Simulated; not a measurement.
# SrAl$_{2}$O$_{5}$: what the fields show

```
Sr Al O
1.0
     3.82763    0.00000    0.00000
     0.00000   10.77107    0.00000
     0.00000    0.00000   10.52609
Sr Al O
4 8 20
Direct
  0.00000 0.87215 0.25000
  0.50000 0.37215 0.25000
  0.00000 0.12785 0.75000
  0.50000 0.62785 0.75000
  0.00000 0.18811 0.08136
  0.50000 0.68811 0.08136
  0.00000 0.18811 0.41864
  0.50000 0.68811 0.41864
  0.00000 0.81189 0.91864
  0.50000 0.31189 0.91864
  0.00000 0.81189 0.58136
  0.50000 0.31189 0.58136
  0.00000 0.01768 0.06814
  0.50000 0.51768 0.06814
  0.00000 0.72153 0.06653
  0.50000 0.22153 0.06653
  0.00000 0.01768 0.43186
  0.50000 0.51768 0.43186
  0.00000 0.72153 0.43347
  0.50000 0.22153 0.43347
  0.00000 0.23166 0.25000
  0.50000 0.73166 0.25000
  0.00000 0.98232 0.93186
  0.50000 0.48232 0.93186
  0.00000 0.27847 0.93347
  0.50000 0.77847 0.93347
  0.00000 0.98232 0.56814
  0.50000 0.48232 0.56814
  0.00000 0.27847 0.56653
  0.50000 0.77847 0.56653
  0.00000 0.76834 0.75000
  0.50000 0.26834 0.75000
```

Space group Cmcm; a generated structure, not necessarily the stable one.

Theory: DFT PBE, scalar-relativistic, plane waves, PAW.

The density is the valence pseudo-density of a PAW calculation; it isn't the true density close to the nuclei.

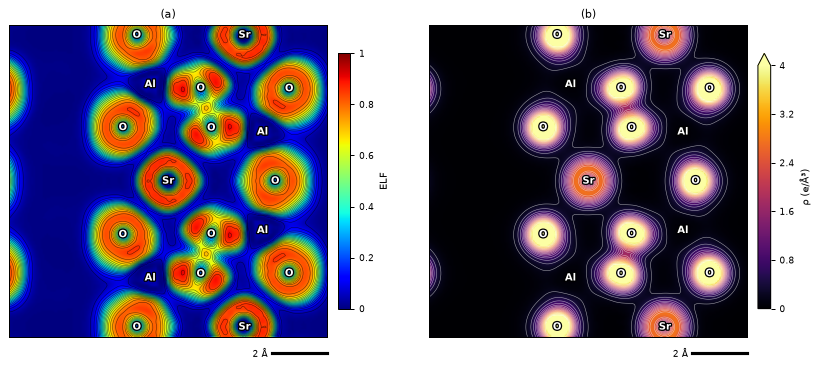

Figure 1. (a) ELF; (b) valence charge density (pseudo) on the (100) plane of the conventional cell.

Read the bonding off the picture.

Answer. The plane passes through Sr, Al and O nuclei. O–O (1.48 Å): the density is about 1.7 e/Å³ at the midpoint; the ELF peaks at about 0.70 between the atoms. Al–O (1.84 Å): the density is about 0.7 e/Å³ at the midpoint; the ELF peaks at about 0.85 in the valence shell of O, 0.7 Å from its nucleus, and is about 0.80 at the midpoint. Sr–O (2.52 Å): ρ at the midpoint is about 0.25 e/Å³; the ELF is about 0.10 at the midpoint (a closed-shell, largely ionic contact). Between the atoms the lowest density in this plane is 0.004 e/Å³. The features right at Sr lie inside the PAW spheres, where the map follows smoothed inner orbitals and isn't to be read closely.

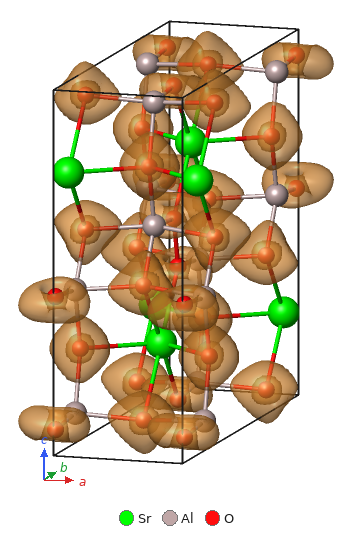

Figure 2. Isosurface of the ELF at 0.75 (orange), seen slightly off an axis. Core shells and regions of very low density are left out. Sticks mark near contacts.

Where are the electrons localised?

Answer. The ELF exceeds this value in 20 regions on O in which the atom's valence shell and bonds are merged, counted in one cell of 32 atoms. Any copies at cell faces, edges or corners count once.

Does the calculation make it a metal, or give it a gap?

Answer. It is gapped, with a Kohn–Sham gap of 2.8 eV on the k-point mesh (the band edges may lie off the mesh, which would make the gap smaller).

Run time: the PBE single point behind this (16 atoms in its input) took 79 s of wall time on one thread of Intel Xeon 6975P-C (Granite Rapids), with a peak memory of 1.3 GiB. Command: `dft run input.yaml --threads 1 --pin off --max-ram 2560MiB --backend cpu --events-out ev --progress --plain --runs-dir out`. The host was shared with other jobs. The program was a development build.
